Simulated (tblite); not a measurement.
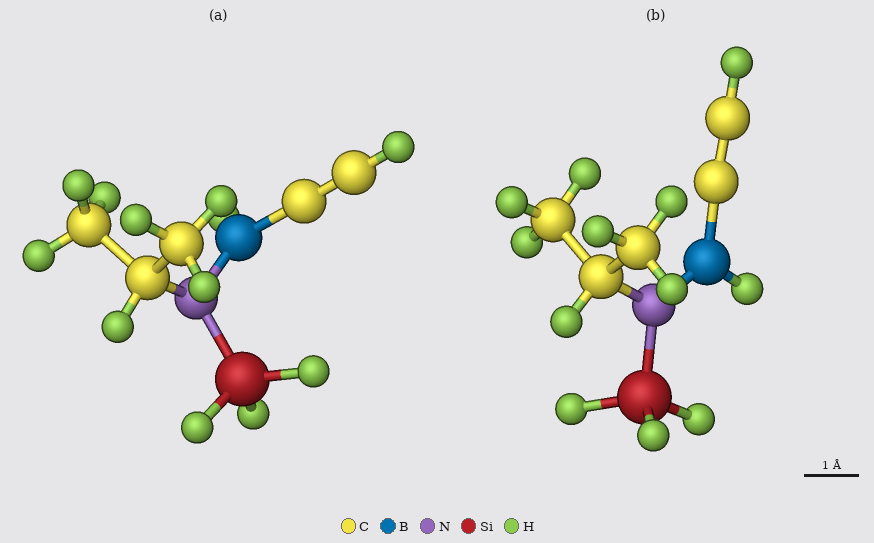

The structure of C5H12BNSi before (left) and after (right) a relaxation, at one scale.

Style: ball-and-stick. Shown at a tilt.

Computed with GFN2-xTB geometry optimisation, gas phase (tblite 0.8.0). 

> What changed between the two?

The largest move after the best rigid fit is that of an H atom, 2.54 Å. Largest moves by element: H 2.54 Å, C 1.63 Å, B 0.79 Å, Si 0.77 Å, N 0.51 Å. Near-neighbour distances that change, for instance: B–N 1.495 → 1.404 Å, C–N 1.419 → 1.465 Å, C–H 1.125 → 1.088 Å, B–C 1.547 → 1.519 Å. Among the angles between lasting bonds that change: B–N–Si 116.0° → 123.7°, B–N–C 115.7° → 122.6°, N–Si–H 114.3° → 107.7°. Among other motions, groups turn about C–C by about 45°. Over 203 geometry steps the energy falls by 1.274 eV.

Cost: the GFN2-xTB geometry optimisation behind this (20 atoms in its input) took 3.8 s of wall time on one thread of Intel Xeon at 2.7 GHz, with a peak memory of 0.18 GiB. The host was shared with other jobs.
